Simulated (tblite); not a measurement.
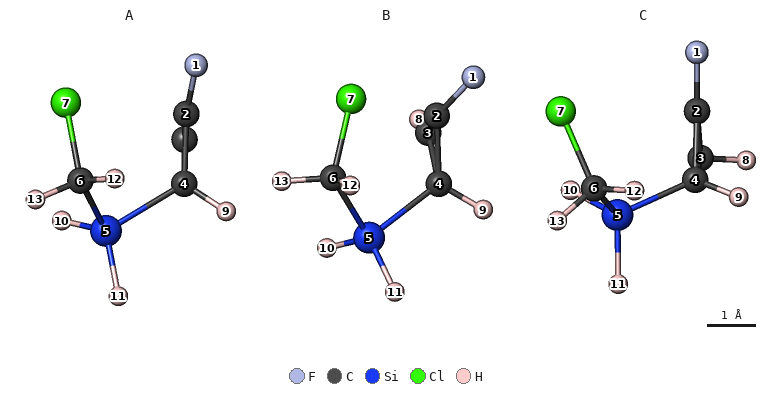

3 geometries from one relaxation of C4H6ClFSi (charge +1, multiplicity 2), in shuffled order. A ball-and-stick model, seen from a free direction.

These are results of GFN2-xTB geometry optimisation, gas phase in tblite, not measurements. 

Put them in the order of the run, from the start to the converged end.

Answer. C, A, B. They are steps 0, 84, 144, at +1.930 eV, +0.185 eV relative to the last. After 144 geometry steps the energy has fallen by 1.930 eV. The largest move after the best rigid fit is that of H8, 1.73 Å. By element the largest moves are H 1.73 Å, Cl 1.21 Å, F 1.15 Å, C 0.74 Å, Si 0.52 Å. Some distances before and after: C2–Cl7 3.676 → 2.136 Å, C2–C3 1.504 → 1.369 Å, C4–Si5 1.852 → 1.956 Å, Si5–C6 1.868 → 1.947 Å. Bond angles that change, for instance: C2–C3–H8 115.8° → 149.2°, C4–C3–H8 120.7° → 147.8°, F1–C2–C3 153.1° → 136.4°. Groups turn about C4–Si5 by about 65°, Si5–C6 by about 55°.

Run time: the GFN2-xTB geometry optimisation behind this (13 atoms in its input) needed 0.87 s (wall time) on one thread of Arm Neoverse V2, with a peak memory of 0.18 GiB. The host was shared with other jobs.
